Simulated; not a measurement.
# A look at 93SiO₂–7B₂O₃ (mol %) glass

A 93SiO₂–7B₂O₃ (mol %) glass at 2.16 g/cm³. 88 atoms were melted at 4000 K with Guillot and Sator's pair potential (2007) with the boron terms of Wang and co-workers (2018) and cooled to 300 K at 100 K/ps, and the energy was minimised. The density was set from the start. The frame is the periodic cell; solids at its faces reach over the edge.

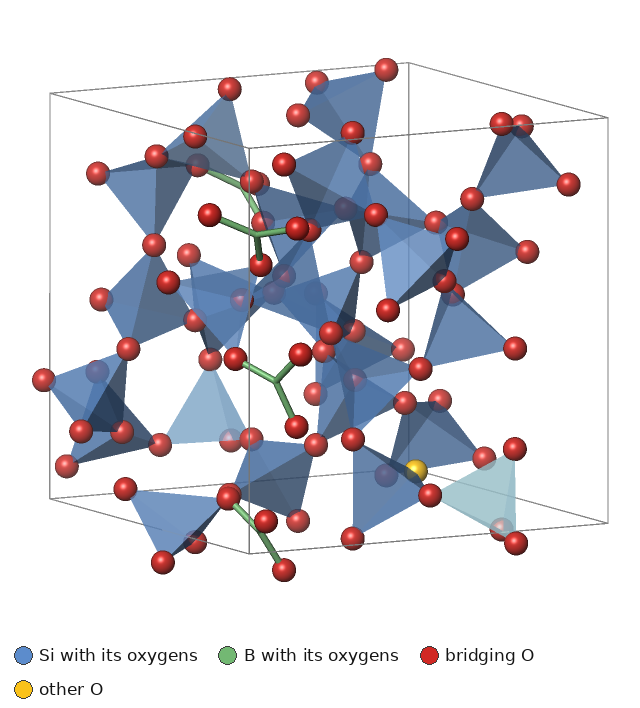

Each solid has a Si or B atom inside and that atom's oxygens at its corners; atoms with fewer than four oxygens are drawn with sticks. 57 of the 58 oxygens (red) bridge: they belong to two or more such atoms. The other 1 (yellow) don't. Neighbouring groups share one corner each, never an edge.

Values given without a source come from calculations.

Cost of the run (SCF, PBE, Si13B2O29, 88 atoms, k-mesh 1×1×1, cutoff 420 eV): 6.2 s of wall time on 4 threads of Intel Xeon Platinum 8375C at 2.90GHz (Ice Lake), shared host.
